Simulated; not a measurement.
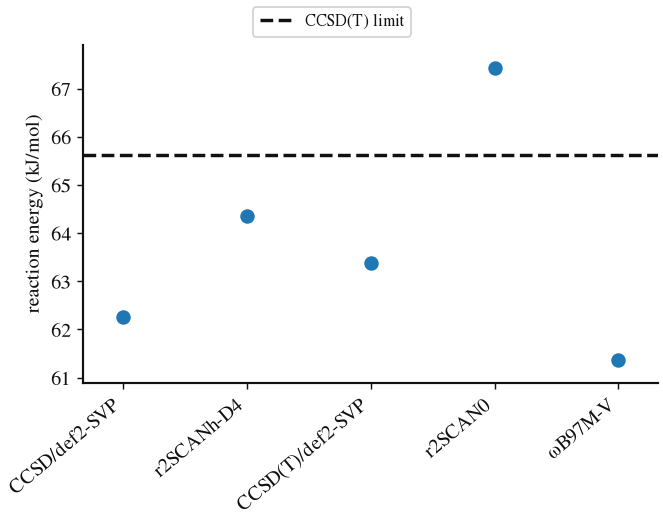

Electronic reaction energy of ZnBSiH₅S ([BH2][Zn][S][SiH3]) + H₂O (O) → ZnBH₃O ([BH2][Zn][OH]) + SiH₄S ([SiH3]S) (SMILES in brackets) at several levels (functionals in def2-TZVPP unless a basis is named), isolated molecules at PBE0-D4 triple-zeta geometries, minima by their frequencies, no zero-point or thermal terms. The line is frozen-core CCSD(T) at the basis limit (MP2 extrapolated from triple and quadruple zeta, plus CCSD(T) less MP2 in a smaller set). Choice of cores on heavy atoms: Zn/Cu 3s3p. No dispersion term is added to r2SCAN0. The distance of CCSD/def2-SVP and CCSD(T)/def2-SVP to the limit includes basis error. The limit lies 6.1 kJ/mol from CCSD(T)/def2-TZVPP, so the line itself is uncertain by a part of that.

### What do zero-point energy and temperature add?

Zero-point change −5.2 kJ/mol; at 298.15 K and 1 bar the CCSD(T) limit plus thermal terms gives an enthalpy of reaction of 57.3 and a free energy of 56.3 kJ/mol (harmonic PBE0-D4 modes, ideal gas).

### Give the values.

```
           level  kJ/mol  less CCSD(T) limit
   CCSD/def2-SVP    62.3                −3.4
      r2SCANh-D4    64.3                −1.3
CCSD(T)/def2-SVP    63.4                −2.3
         r2SCAN0    67.4                 1.8
         ωB97M-V    61.4                −4.3
   CCSD(T) limit    65.6                 0.0
```

Note: no scalar relativity up to krypton; one conformer of each flexible molecule.
